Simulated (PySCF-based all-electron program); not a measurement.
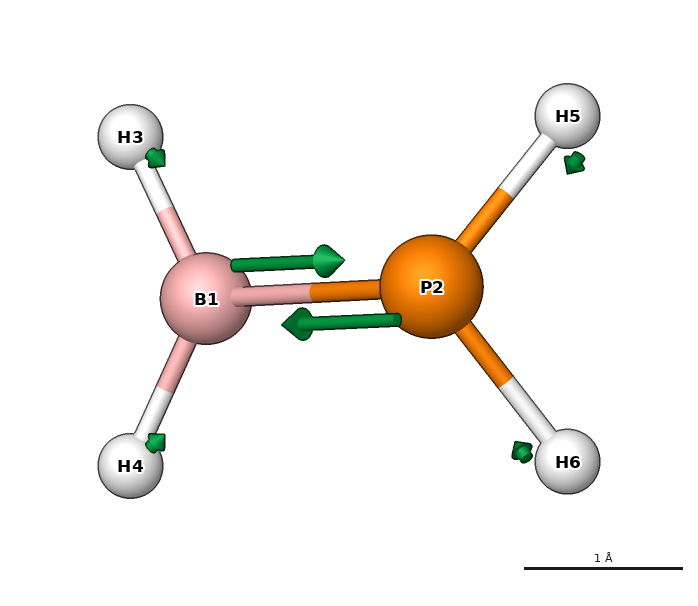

Arrows show the forces on the atoms, 0.5 Å of arrow for 1 eV/Å; forces under a tenth of the largest aren't drawn. Level of theory: r2SCAN, all-electron, scalar-relativistic (spin-free Dirac), large uncontracted Gaussian sets (PySCF-based all-electron program).

> Which bond do the forces act along most?

B1–P2, now 2.038 Å: the forces pull its atoms together, so a first step downhill shortens it.

List the force components in the frame of the picture (x right, y up, z towards the viewer), in eV/Å.

```tsv
atom	Fx	Fy	Fz
B1	1.40	0.07	1.32
P2	−1.48	−0.07	−1.29
H3	0.20	−0.16	0.15
H4	0.20	0.18	0.13
H5	−0.16	−0.24	−0.14
H6	−0.16	0.23	−0.16
```
